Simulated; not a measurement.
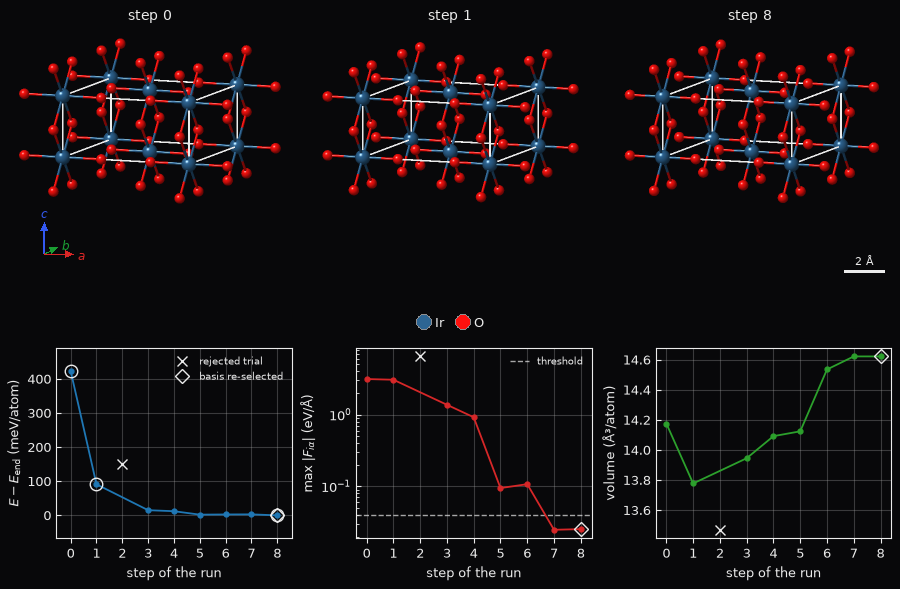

Frames of a relaxation of solid IrO4 (a generated structure, set up in Cmmm) (coarse preliminary run), marked on the history of the run. The picture is a ball-and-stick view of the conventional cell (2 times the calculation's cell), seen slightly off an axis. Lengths and directions refer to the drawn axes.

These are results of an electronic-structure code, DFT PBE, scalar-relativistic, plane waves, PAW, not measurements.

The input:
```yaml
crystal:
  lattice:
    - [3.37821507, -3.37821507, 0.0]
    - [3.37821507, 3.37821507, 0.0]
    - [0.0, 0.0, 3.10538642]
  atoms:
    - { symbol: Ir, position: [0.0, 0.0, 0.0], spin: 1.0 }
    - { symbol: O, position: [0.695, 0.305, 0.0] }
    - { symbol: O, position: [0.305, 0.695, 0.0] }
    - { symbol: O, position: [0.805, 0.805, 0.5] }
    - { symbol: O, position: [0.195, 0.195, 0.5] }
basis:
  ecutwfc: 420
kpoints:
  mp_grid: { grid: [4, 4, 6] }
hamiltonian:
  xc: pbe
scf:
  occupations: { method: gaussian, width: 0.1 }
  lower_state_search: "off"
output:
  forces: true
  stress: true
  eigenvalues: true
  populations: true
magnetization:
  spin_polarized: true
relax:
  adjacent_minimum: "off"
  f_tol: 0.04
  max_steps: 70
  cell: { stress_tol: 0.4 }
```

Command:
```bash
dft run input.yaml --threads 1 --pin off --max-ram 2560MiB --backend cpu --events-out ev --progress --plain --runs-dir out
```

### What happens along the run?

The energy falls by 424 meV per atom in 6 accepted moves (8 points after the start). The largest force component goes from 3.1 to 0.025 eV/Å. The pressure goes from −18.21 to 0.21 GPa. The line search rejected the trial step at point 2 of the run, counted from 0. The SCF was repeated once at an unchanged geometry on a basis and grid sized afresh for the cell, which shifted the energy by 2.9 meV per atom at most. The largest moves relative to the cell, 0.35 Å, are those of O2 and O3. O2 goes along +a. Ir stays in place. Cell: a 6.756 → 6.904 Å (+2.2 %), b 6.756 → 6.913 Å (+2.3 %), c 3.105 → 3.064 Å (−1.3 %). Volume +3.1 %. Among the contacts that change: Ir1–O2 2.061 → 1.759 Å, Ir1–O4 2.036 → 1.968 Å. Among the angles between lasting bonds that change: O4–Ir1–O5 80.6° → 77.8°, O4–Ir1–O4 99.4° → 102.2°, Ir1–O4–Ir1 99.4° → 102.2°. The space group stays Cmmm (No. 65). The program noted that the starting moments weren't kept. The run may lie on a higher electronic state than the lowest, so the end point isn't shown to be the ground-state structure. Energy changes below include the shifts from bases selected anew. From step 0 to 1: O atoms move most (0.20 Å), volume −2.8 %, energy −333 meV per atom. From step 1 to 8: O atoms move most (0.15 Å), volume +6.1 %, energy −91.1 meV per atom.

Time and hardware: the PBE cell relaxation behind this (5 atoms in its input) took 4.9 min of wall time on one thread of Intel Xeon at 2.5 GHz (Skylake/Cascade Lake), with a peak memory of 0.56 GiB. The host was shared with other jobs. The program was a development build.
